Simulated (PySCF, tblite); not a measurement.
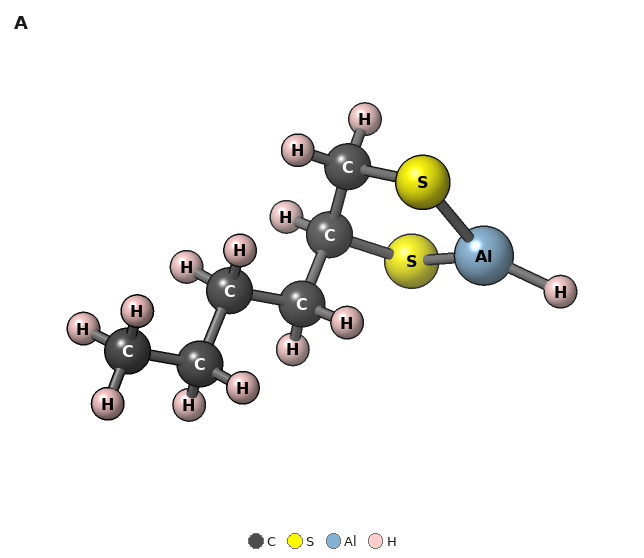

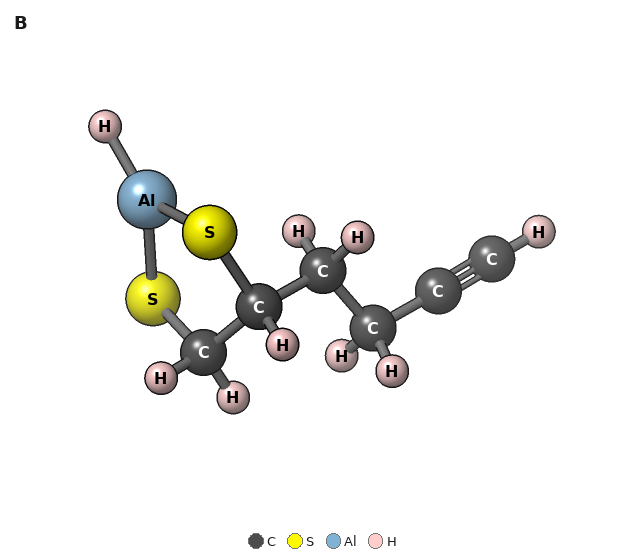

Two related species, optimised with GFN2-xTB; properties computed with PySCF 2.14.0. Both: charge 0, singlet.

**What are A and B?**

A is C6H13AlS2, B is C6H9AlS2.

Compare them. With PBE0/pcSseg-1: dipole moment (D), HOMO–LUMO gap (eV), HOMO energy (Kohn–Sham orbital) (eV), shielding of Al (ppm), Hirshfeld charge of Al (e), IAO charge of Al (e). With GFN2-xTB: mean Al–H length (Å), mean Al–S length (Å).

```csv
quantity,A,B
dipole moment (D),1.43,0.77
HOMO–LUMO gap (eV),5.78,5.82
HOMO energy (Kohn–Sham orbital) (eV),−6.93,−7.07
shielding of Al (ppm),297.8,297.8
Hirshfeld charge of Al (e),0.43,0.43
IAO charge of Al (e),0.65,0.66
mean Al–H length (Å),1.513,1.513
mean Al–S length (Å),2.201,2.201
```

Each is one conformer, and GFN2-xTB frequency runs at these geometries show minima.

The geometry is semi-empirical. Around Al such bond lengths and angles can be off by a tenth of an ångström or more and by several degrees, and values that hang on the shape move with them.

Wall times with 18 to 22 atoms in the input: PBE0/pcSseg-1 NMR shielding in PySCF (2 runs), 86 s to 1.8 min each. They ran on one thread of Arm Neoverse N1. The hosts were shared, so the times are rough.
